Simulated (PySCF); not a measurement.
## C$_{6}$H$_{5}$N$_{2}$O: EPR calculation

- system: C$_{6}$H$_{5}$N$_{2}$O, multiplicity 2
- method: UKS B3LYP, pcH-1 on C H N O, non-relativistic, mean-field spin-orbit, GIAO (PySCF 2.14.0)

It belongs to a series of runs on one base structure; here: H added to aryl C.

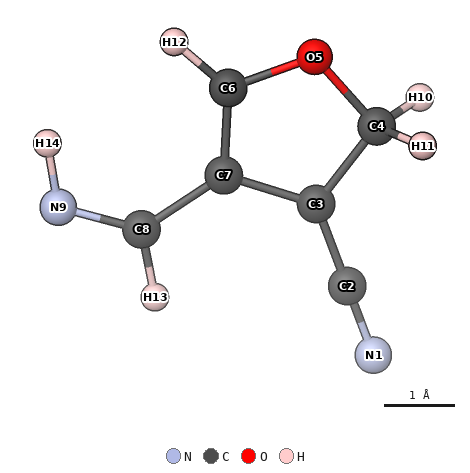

Figure 1. The input geometry (ball-and-stick view, seen at a tilt; atoms are numbered from 1 in the order of the input). Bond lengths as drawn: C–C 1.38 to 1.50 Å, C–H 1.07 to 1.10 Å, C–N 1.16 to 1.26 Å, C–O 1.34 to 1.42 Å and H–N 1.02 Å.

Input
```
{"job": {"kind": "epr", "basis": "pcH-1"}, "charge": 0, "multiplicity": 2}
N     -1.203025     2.279929    -2.080306
C     -1.000755     1.405993    -1.351966
C     -0.758773     0.365899    -0.485107
C     -1.788436    -0.612043    -0.005312
O     -1.084148    -1.493051     0.862063
C      0.196531    -1.105732     0.903453
C      0.464818    -0.001731     0.123780
C      1.742969     0.677371    -0.058265
N      2.855492     0.391567     0.454152
H     -2.239061    -1.198704    -0.818337
H     -2.605932    -0.137984     0.556089
H      0.846607    -1.691055     1.527242
H      1.714269     1.536741    -0.723041
H      2.858767    -0.417672     1.073389
```

The first line tells a small driver script what to run in PySCF; the rest is the geometry in Å.

Machine: 1 CPU thread, shared host.

Launched with:
```bash
OMP_NUM_THREADS=1 python <driver script> task.json out
```

What the program printed
```
UKS, coarse grid
  cycle   1  E = -416.18376494  |g| = 5.14e-01
  cycle   2  E = -415.80752908  |g| = 1.06e+00
  cycle   3  E = -416.28819051  |g| = 1.74e-01
  cycle   4  E = -416.29882080  |g| = 8.76e-02
  cycle   5  E = -416.30195751  |g| = 2.83e-02
  cycle   6  E = -416.30234639  |g| = 1.12e-02
  cycle   7  E = -416.30242743  |g| = 5.31e-03
  cycle   8  E = -416.30245919  |g| = 2.72e-03
  cycle   9  E = -416.30247063  |g| = 1.46e-03
  cycle  10  E = -416.30247212  |g| = 5.46e-04
UKS, final grid
  cycle   1  E = -416.30246035  |g| = 6.62e-04
  cycle   2  E = -416.30246004  |g| = 1.18e-03
  cycle   3  E = -416.30246073  |g| = 1.81e-04
  cycle   4  E = -416.30246077  |g| = 1.51e-04
  cycle   5  E = -416.30246082  |g| = 1.14e-04
  cycle   6  E = -416.30246083  |g| = 3.09e-05
  cycle   7  E = -416.30246083  |g| = 1.01e-05
E = -416.30246083 Eh   <S^2> = 0.7744 (exact 0.7500)
g shifts (ppm)      1          2          3
  rmc          -193       -193       -193
  gc            -10         37         37
  oz_so          33       1610       1869
  total        -170       1453       1713
hyperfine (MHz)  atom isotope    a_iso     a_fc   dipolar eigenvalues
    0   14N       6.10       6.10    -12.21     -9.34     21.55
    1   13C     -41.02     -41.02    -12.42     -1.64     14.06
    2   13C      48.12      48.12    -45.59    -44.37     89.97
    3   13C     -29.55     -29.55     -0.62      0.19      0.44
    4   17O     -15.44     -15.44    -46.11     22.05     24.06
    5   13C      31.78      31.78    -34.01    -32.53     66.54
    6   13C     -32.75     -32.75    -14.30      6.69      7.61
    7   13C       3.93       3.93     -1.71     -0.63      2.34
    8   14N      -1.03      -1.03     -2.68      1.23      1.46
    9    1H     107.75     107.75     -3.44     -0.97      4.41
   10    1H     107.58     107.58     -3.44     -0.97      4.41
   11    1H     -29.53     -29.53    -16.57     -1.25     17.82
   12    1H      -1.83      -1.83     -1.65     -0.61      2.26
   13    1H       2.07       2.07     -3.23     -1.29      4.52
```

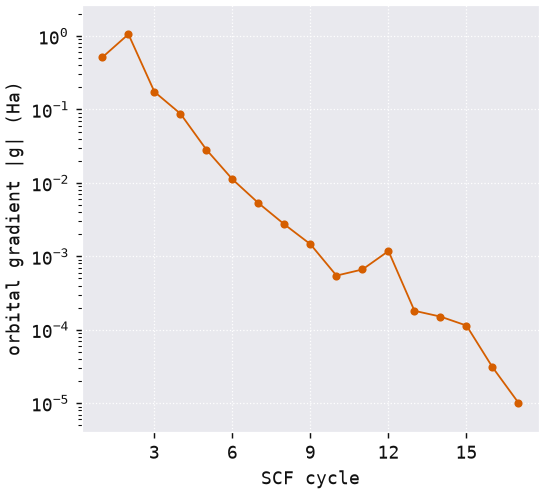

Figure 2. Convergence of the self-consistent field: orbital gradient |g| against the SCF cycle. All cycles printed in the log are drawn one after another.

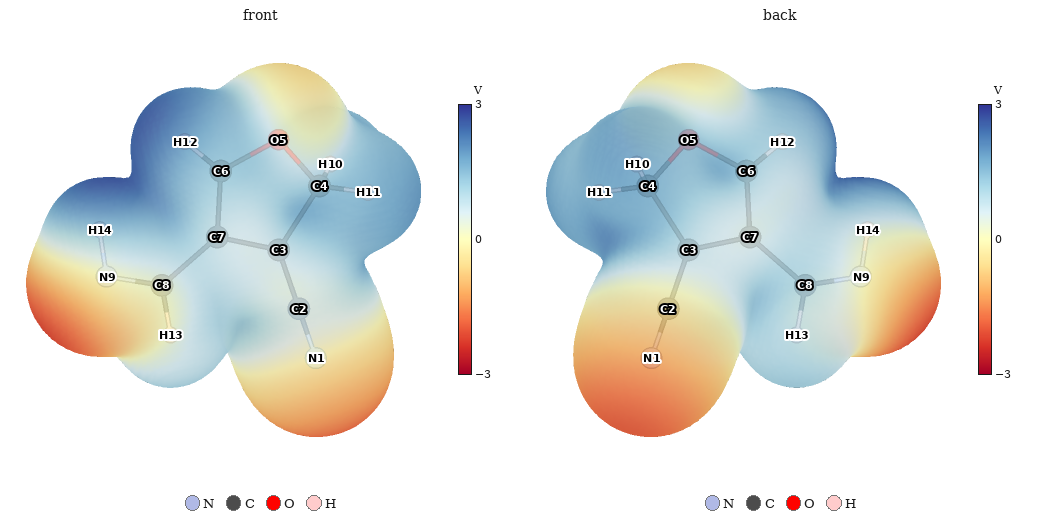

Figure 3. The molecular electrostatic potential painted on the density surface at 0.004 e/bohr³, seen at a tilt and from behind; red is negative and blue positive.

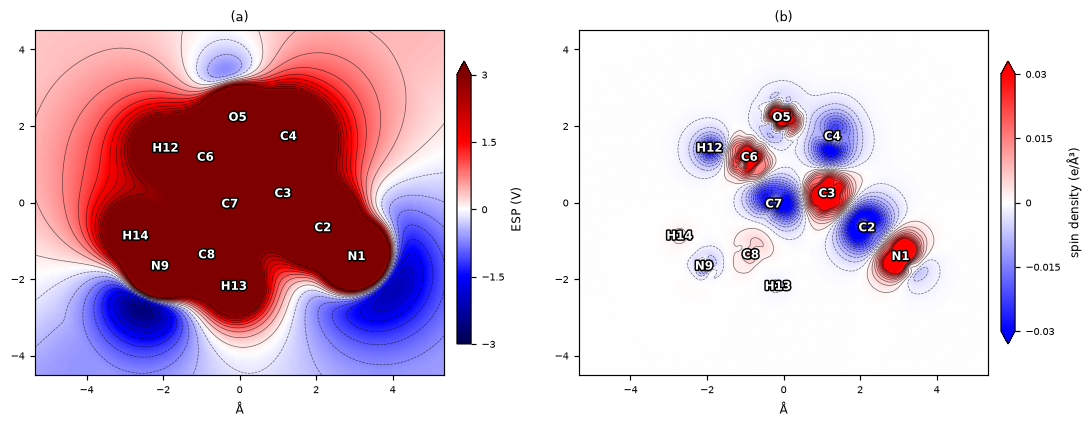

Figure 4. (a) electrostatic potential; (b) spin density (α minus β) on the plane of atoms C2, C3 and C4. Atoms in the plane: N, C, O and H. The unpaired spin (1 electron) lies mostly on C3 (about 0.3), C6 (about 0.3), N1 (about 0.2) and O5 (about 0.1), in electrons by Hirshfeld's partition.

Results in brief

```tsv
quantity	value
outcome	converged
total energy	−416.302461 hartree
⟨S²⟩	0.774
isotropic g	2.0033
wall time	2.7 min
peak memory	1.1 GiB
```

Hardware: one thread of AMD EPYC. The machine was shared with other jobs.
